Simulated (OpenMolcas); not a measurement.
**C10H14 (SMILES CC(C)(C)c1ccccc1), step by step**

Aim: the energy (HF/ANO-XS-MB), then a single-point energy (CASSCF(2,2)/ANO-XS-VDZ), then the energy (CASPT2(2,2)/ANO-XS-VDZ) of C10H14. 

The results are computed with OpenMolcas 26.06.

## Step 1: The system as given

C10H14 has 24 atoms, charge 0, and is taken as a singlet. As SMILES, `CC(C)(C)c1ccccc1`. The coordinates come from a GFN2-xTB relaxation. This is one conformer, not always the lowest.

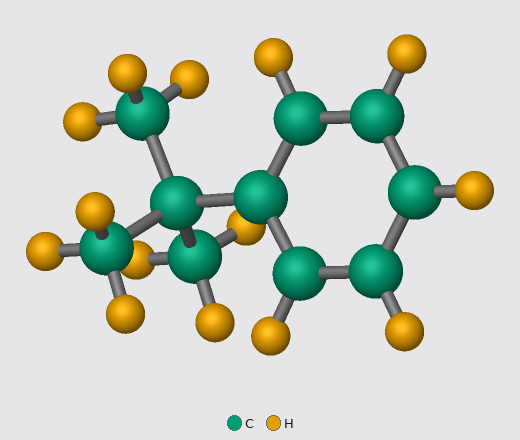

The structure, seen from a chosen angle (carbon teal, hydrogen amber).

## Step 2: The energy at HF/ANO-XS-MB (DKH2) (run 1)

File input.xyz:

```xyz
24

C     -0.140220    -1.505390    -1.559440
C     -0.446490    -1.031090    -0.131660
C      0.216060    -1.973270     0.883580
C     -1.961860    -1.096330     0.077170
C      0.113200     0.370960     0.054590
C      1.481070     0.587000    -0.096920
C      2.034930     1.842930     0.062540
C      1.230220     2.923450     0.379260
C     -0.129080     2.727430     0.532490
C     -0.680070     1.466590     0.371910
H     -0.555890    -2.497670    -1.722590
H      0.929950    -1.551040    -1.741190
H     -0.579940    -0.823130    -2.284250
H      0.029860    -1.624000     1.897220
H      1.290750    -2.025710     0.733850
H     -0.190600    -2.977620     0.784060
H     -2.231700    -0.789730     1.085130
H     -2.303360    -2.119850    -0.064840
H     -2.483600    -0.466530    -0.639760
H      2.133180    -0.237410    -0.344240
H      3.099960     1.978130    -0.060720
H      1.659890     3.906490     0.505100
H     -0.771570     3.560670     0.779470
H     -1.744670     1.355090     0.499260
```

File step1.input:

```
* C10H14 Hartree-Fock
>>> EXPORT MOLCAS_PRINT=2

&gateway
  coord
  input.xyz
  basis
  ANO-XS-MB
  group
  NoSym

&seward
  relativistic
  R02E00

&scf
  prorbitals
  0
```

Command:

```bash
export MOLCAS_MEM=1860
pymolcas step1.input > step1.log
```

The log of the run:

```text
--- Start Module: gateway ---
[...]
--- Stop Module: gateway /rc=_RC_ALL_IS_WELL_ ---
--- Start Module: seward ---
[...]
      Basis functions           64
--- Stop Module: seward /rc=_RC_ALL_IS_WELL_ ---
[...]
--- Start Module: scf ---
[...]
       Convergence after  11 Iterations
[...]
::    Total SCF energy                               -385.9786479455
[...]
      Total spin, S                                     0.0000000000
[...]
      Total electronic charge=   74.000000
      Total            charge=   -0.000000
[...]
      Dipole Moment (debye):
      Origin of the operator (angstrom)=    0.1408    0.3535    0.0470
                   X= -1.9369E-01               Y= -4.1884E-01               Z= -5.1821E-02           Total=  4.6436E-01
      Quadrupole Moment (debye*angstrom):
[...]
--- Stop Module: scf /rc=_RC_ALL_IS_WELL_ ---
[...]
```

It took 6.9 s on 1 thread of Arm Neoverse N1, shared host; peak memory 0.4 GiB.

## Step 3: A single-point energy at CASSCF(2,2)/ANO-XS-VDZ (DKH2, RICD fitting) (run 2)

input.xyz is that of step 2.

File step2.inp:

```
* C10H14 CASSCF

&GATEWAY
  COORD=input.xyz
  BASIS=ANO-XS-MB
  GROUP=NoSym

&SEWARD
  RELATIVISTIC=R02E00

&RASSCF
  FILEORB=$CurrDir/step1.ScfOrb
  SPIN=1
  NACTEL=2 0 0
  INACTIVE=36
  RAS2=2
  ORBLISTING=Nothing
>>> COPY $Project.RunFile RUNFIL1
>>> COPY $Project.RasOrb INPORB

&GATEWAY
  COORD=input.xyz
  BASIS=ANO-XS-VDZ
  GROUP=NoSym
  RICD

&SEWARD
  RELATIVISTIC=R02E00
>>> COPY $Project.RunFile RUNFIL2

&EXPBAS

&RASSCF
  FILEORB=$Project.ExpOrb
  SPIN=1
  NACTEL=2 0 0
  INACTIVE=36
  RAS2=2
  ORBLISTING=Nothing
  ORBAPPEAR=Compact
```

Command:

```bash
export MOLCAS_MEM=1860
pymolcas step2.inp > step2.log
```

The log of the run:

```text
--- Start Module: gateway ---
[...]
--- Stop Module: gateway /rc=_RC_ALL_IS_WELL_ ---
[...]
      Basis functions           64
[...]
      Number of active orbitals                  2
[...]
      Spin quantum number                      0.0
[...]
      Active orbitals                            2
[...]
      Number of CSFs                             3
[...]
      Number of root(s) required                 1
[...]
      Convergence after 24 iterations
[...]
      printout of CI-coefficients larger than  0.05 for root  1
      energy=    -385.992574
      conf/sym  11     Coeff  Weight
             1  20   0.98856 0.97725
             3  02  -0.15084 0.02275
      Natural orbitals and occupation numbers for root  1
      sym 1:   1.954494   0.045506
      ************************************************************************************************************************
      *                                                    Final results                                                     *
[...]
::    RASSCF root number  1 Total energy:   -385.99257449
[...]
      Basis functions          118
[...]
--- Start Module: expbas ---
[...]
--- Stop Module: expbas /rc=_RC_ALL_IS_WELL_ ---
--- Start Module: rasscf ---
[...]
      Convergence after 17 iterations
[...]
      Natural orbitals and occupation numbers for root  1
      sym 1:   1.958047   0.041953
      ************************************************************************************************************************
      *                                                    Final results                                                     *
[...]
::    RASSCF root number  1 Total energy:   -386.85191313
[...]
      Total electronic charge=   74.000000
      Total            charge=   -0.000000
[...]
      Dipole Moment (debye):
      Origin of the operator (angstrom)=    0.1408    0.3535    0.0470
                   X= -1.4308E-01               Y= -2.6671E-01               Z= -3.0341E-02           Total=  3.0418E-01
      Quadrupole Moment (debye*angstrom):
[...]
--- Stop Module: rasscf /rc=_RC_ALL_IS_WELL_ ---
[...]
```

Run time: 25 s. Hardware: 1 thread of Arm Neoverse N1, shared host; peak memory 0.4 GiB.

## Step 4: A single-point energy at CASPT2(2,2)/ANO-XS-VDZ (DKH2, RICD fitting, ipea shift 0.25 Eh, pt2 variant SS) (run 3)

input.xyz is that of step 3.

File step3.input:

```
&GATEWAY
COORD = input.xyz
BASIS = ANO-XS-VDZ
GROUP = NoSym
RICD
&SEWARD
RELATIVISTIC = R02E00
&RASSCF
FILEORB = $CurrDir/step2.RasOrb
SPIN = 1
NACTEL = 2 0 0
INACTIVE = 36
RAS2 = 2
ORBLISTING = Nothing
ORBAPPEAR = Compact
&CASPT2
IMAGINARY = 0.2
```

Command:

```bash
export MOLCAS_MEM=1860
pymolcas step3.input > step3.log
```

The log of the run:

```text
--- Start Module: gateway ---
[...]
--- Stop Module: gateway /rc=_RC_ALL_IS_WELL_ ---
[...]
      Basis functions          118
[...]
--- Start Module: rasscf ---
[...]
      Number of active orbitals                  2
[...]
      Spin quantum number                      0.0
[...]
      Active orbitals                            2
[...]
      Number of CSFs                             3
[...]
      Number of root(s) required                 1
[...]
      Convergence after  4 iterations
[...]
      printout of CI-coefficients larger than  0.05 for root  1
      energy=    -386.851913
      conf/sym  11     Coeff  Weight
             1  20   0.98946 0.97902
             3  02  -0.14483 0.02098
      Natural orbitals and occupation numbers for root  1
      sym 1:   1.958047   0.041953
      ************************************************************************************************************************
      *                                                    Final results                                                     *
[...]
::    RASSCF root number  1 Total energy:   -386.85191313
[...]
      Total electronic charge=   74.000000
      Total            charge=   -0.000000
[...]
      Dipole Moment (debye):
      Origin of the operator (angstrom)=    0.1408    0.3535    0.0470
                   X= -1.4311E-01               Y= -2.6670E-01               Z= -3.0335E-02           Total=  3.0418E-01
      Quadrupole Moment (debye*angstrom):
[...]
--- Stop Module: rasscf /rc=_RC_ALL_IS_WELL_ ---
[...]
--- Start Module: caspt2 ---
[...]
      E2 (Variational):          -0.8602128584
      Total energy:            -387.7121259893
[...]
      Reference weight:           0.74394
[...]
::    CASPT2 Root  1     Total energy:   -387.71212599
[...]
--- Stop Module: caspt2 /rc=_RC_ALL_IS_WELL_ ---
[...]
```

Wall time 15 s (1 thread of Arm Neoverse N1, shared host); peak memory 0.084 GiB.

## Step 5: What came out

```
                                                     quantity          value
                            run 1, HF/ANO-XS-MB: total energy  -385.97865 Eh
                           run 1, HF/ANO-XS-MB: dipole moment         0.46 D
                             run 1, HF/ANO-XS-MB: HOMO energy      -11.81 eV
                             run 1, HF/ANO-XS-MB: LUMO energy        1.63 eV
                           run 1, HF/ANO-XS-MB: HOMO–LUMO gap       13.44 eV
                  run 2, CASSCF(2,2)/ANO-XS-VDZ: total energy  -386.85191 Eh
run 2, CASSCF(2,2)/ANO-XS-VDZ: dipole moment (CASSCF density)         0.30 D
                  run 3, CASPT2(2,2)/ANO-XS-VDZ: total energy  -387.71213 Eh
run 3, CASPT2(2,2)/ANO-XS-VDZ: dipole moment (CASSCF density)         0.30 D
```

What this shows: Mulliken charges (run 1, HF/ANO-XS-MB) run from -0.69 on C4 to +0.27 on H21. Mulliken charges (run 2, CASSCF(2,2)/ANO-XS-VDZ) run from -0.47 on C4 to +0.19 on H24. Mulliken charges (run 3, CASPT2(2,2)/ANO-XS-VDZ) of the CASSCF density run from -0.47 on C4 to +0.19 on H24; they depend strongly on the basis.
